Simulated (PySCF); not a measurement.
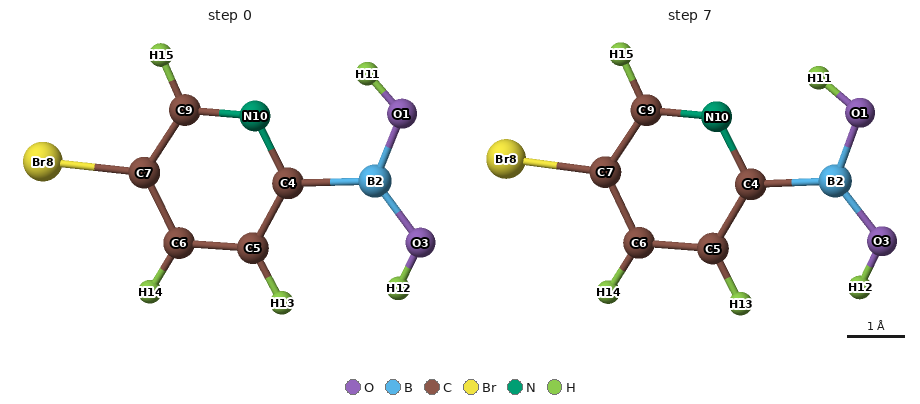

The structure of C5H5BBrNO2 before (left) and after (right) a relaxation, at one scale.

Style: ball-and-stick. Shown at a tilt.

The start comes from GFN2-xTB. Its atoms were then displaced at random by about 0.01 Å.

Method: PySCF 2.14.0, density-fitted response routines, PBE0-D3(BJ)/def2-SVP geometry optimisation, gas phase. 

### Describe what moved and what it gained.

The energy falls by 0.159 eV in 7 geometry steps. The atom that moves furthest after the best rigid fit is H11 (0.19 Å). Largest moves by element: H 0.19 Å, Br 0.08 Å, C 0.06 Å, O 0.04 Å, N 0.03 Å, B 0.01 Å. Near-neighbour distances that change, for instance: B2–C4 1.647 → 1.594 Å, O1–H11 0.941 → 0.973 Å, C7–Br8 1.909 → 1.879 Å, C9–H15 1.068 → 1.095 Å. Among the angles between lasting bonds that change: B2–O1–H11 114.9° → 106.7°, C5–C4–N10 123.5° → 120.7°, B2–C4–C5 123.7° → 126.3°. Cost: 4.2 min on 1 thread of Arm Neoverse N1 (shared host).
